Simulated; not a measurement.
# AgF seen along its three axes

AgF, trigonal, space group P31m (No. 157), with a = 5.424 Å and c = 6.640 Å. Cell and atoms were relaxed with PBEsol.

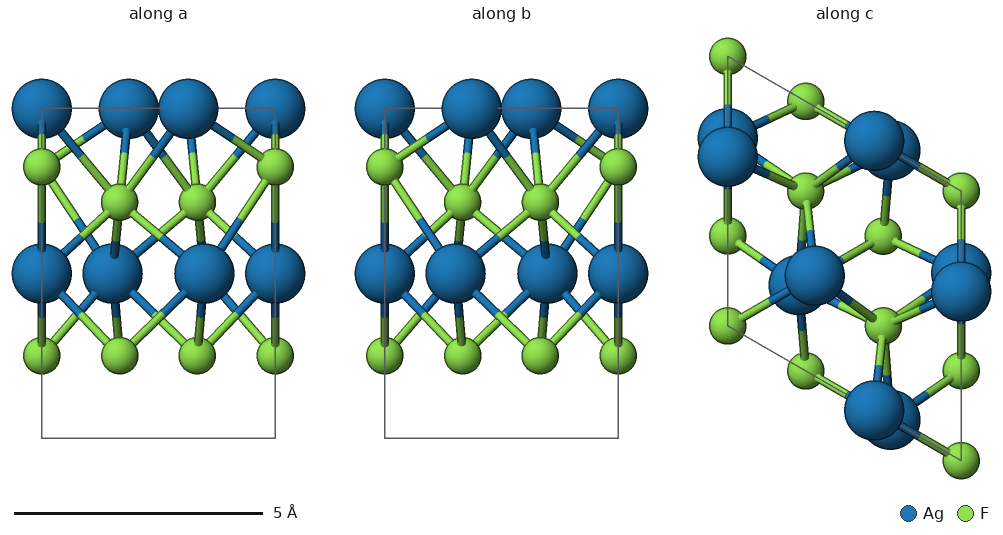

Down c the outline of the cell is a rhombus with angles of 60° and 120°, 5.42 Å on a side. The other two views show the cell's height c = 6.64 Å.

The structure was constructed for the calculation and doesn't come from an experiment.

Measured cost: 3.6 min on 4 threads of Intel Xeon 6975P-C (Granite Rapids), shared host (cell relaxation, PBEsol, AgF, 12 atoms, k-mesh 9×9×6, cutoff 420 eV).
